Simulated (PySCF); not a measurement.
# C$_{5}$H$_{9}$P: what the fields show

The calculation's input:

```
{"job": {"kind": "nmr", "xc": "PBE0", "basis": "pcSseg-1"}, "charge": 0, "multiplicity": 1}
C      2.525501     0.693681    -0.043489
C      1.250507     0.823252    -0.110752
C      0.249593    -0.219991     0.129938
C     -1.014158    -0.368588    -0.758041
C     -1.841685    -1.061162     0.292775
P     -0.836060    -0.097043     1.589258
H      3.212426     1.520849    -0.116053
H      2.992290    -0.277960     0.060109
H      0.723056     1.809591    -0.152943
H      0.745661    -1.252499     0.335915
H     -0.760339    -0.683457    -1.839395
H     -1.341299     0.745486    -0.828963
H     -2.911202    -0.911271     0.117596
H     -1.474290    -2.188874     0.408786
H     -1.287158     1.186508     1.344710
```

Run with:

```sh
OMP_NUM_THREADS=1 python probes_run.py task.json out
```

Geometry: GFN2-xTB, normal-mode sample at 300 K.

Theory: PySCF 2.14.0, PBE0/pcSseg-1, SCF density, gas phase, non-relativistic.

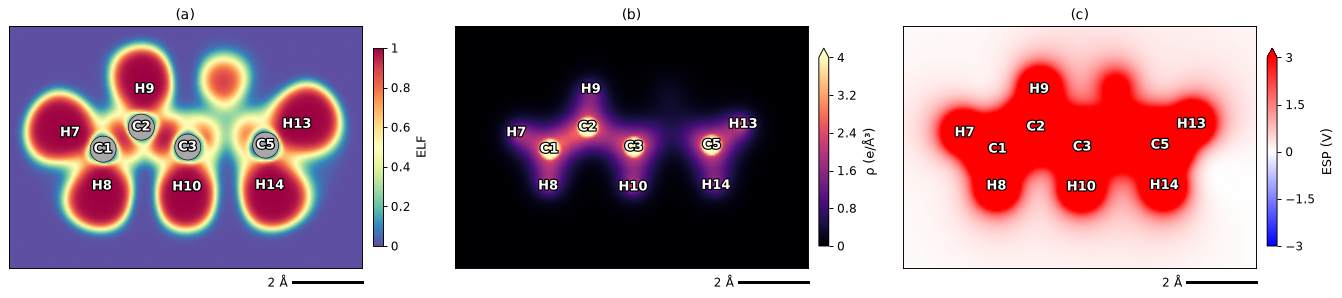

Figure 1. (a) electron localisation function; (b) electron density; (c) electrostatic potential on the plane of atoms C1, C2 and C3. Grey discs cover the atomic cores in the ELF map.

### Describe what can be read from this map.

The section cuts through C and H sites.
C–C (1.28 Å): ρ at the midpoint is about 2.5 e/Å³; the ELF peaks at about 0.90 between the atoms: a short, multiple covalent bond.
C–H (1.08 Å): ρ is about 2 e/Å³ halfway; the ELF climbs to about 1 towards the hydrogen, as it does in any bond to H; a covalent bond by its length.
C–C (1.47 Å): ρ at the midpoint is about 1.8 e/Å³; the ELF peaks at about 0.95 between the atoms; a covalent bond.
The potential has no marked negative region in this plane.

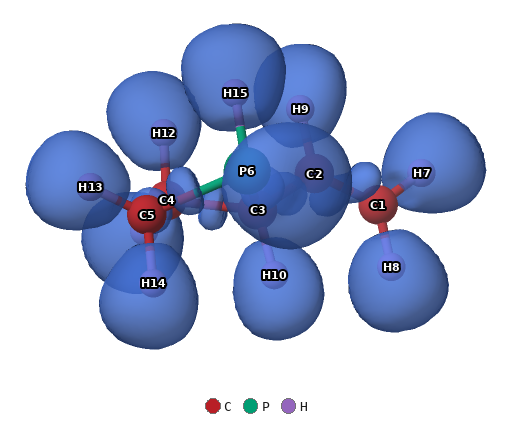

Figure 2. Isosurface of the electron localisation function at 0.85 (blue), seen at a tilt. Only the valence region is drawn (cores and ρ < 0.01 e/Å³ removed).

### What do the ELF domains correspond to?

The surface consists of four regions between bonded C–C atoms (shared pairs), two regions between bonded C–P atoms (shared pairs), nine regions around hydrogen nuclei and one lobe on P, pointing away from the bonds (lone pairs). Profiles from the grid: C–P (1.82 Å): the ELF peaks at about 0.95 between the atoms: a shared electron pair.

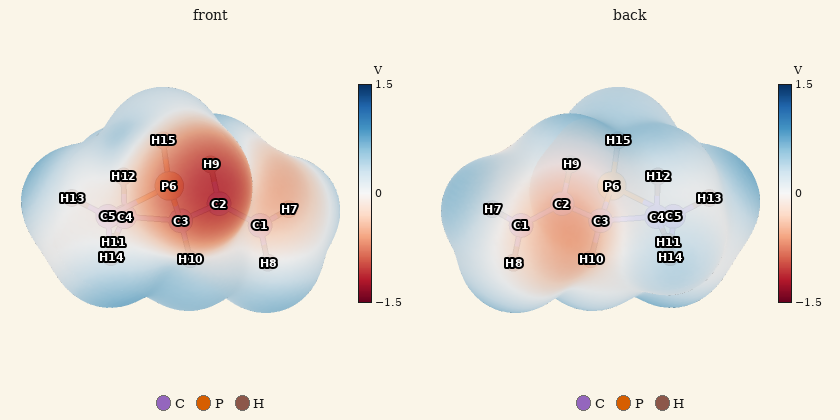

Figure 3. The molecular electrostatic potential painted on the density surface at 0.001 e/bohr³, seen from the front and from behind; the colour scale runs from red (negative) to blue (positive).

### Describe the electrostatic potential map.

The most negative region (about −1.1 V) lies over P6, the most positive (about +0.6 V) over H9, H13 and H14.

### How polar is the molecule by this calculation?

Its dipole moment is 1.14 D.

The PBE0/pcSseg-1 NMR shielding run behind this (15 atoms in its input) took 21 s (wall time) on one thread of Arm Neoverse V2, with a peak memory of 0.82 GiB. The host was shared, so the time is rough.
